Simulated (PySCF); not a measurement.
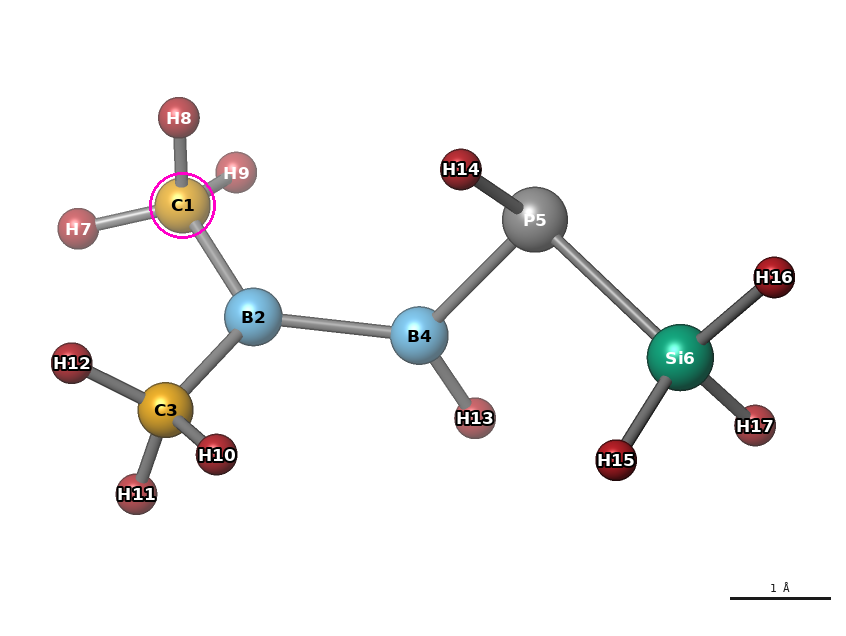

Orthographic view. Depth is shown by fading: the farther an atom, the more it takes the colour of the background. The geometry was computed by an optimisation with PBE0-D3(BJ)/def2-SVP. No frequency run is at hand to confirm it as a minimum.

Q: Which atoms are bonded to the circled atom?

A: The circled atom is C1; it is bonded to B2, H7, H8, H9.

Q: Which two atoms are farthest apart in space?

A: H7 and H16, 7.97 Å.

Q: What is the shortest path along bonds from the circled atom to H16?

A: C1–B2–B4–P5–Si6–H16, 5 bonds; through space the two are 6.95 Å apart.

Q: Of Si6 and H17, which is nearer the viewer?

A: Si6; the bond to H17 points away from the viewer, so it looks shorter than its 1.49 Å.

Run time: the PBE0-D3(BJ)/def2-SVP geometry optimisation behind this (17 atoms in its input) took 1.7 min (wall time) on one thread (processor not recorded).
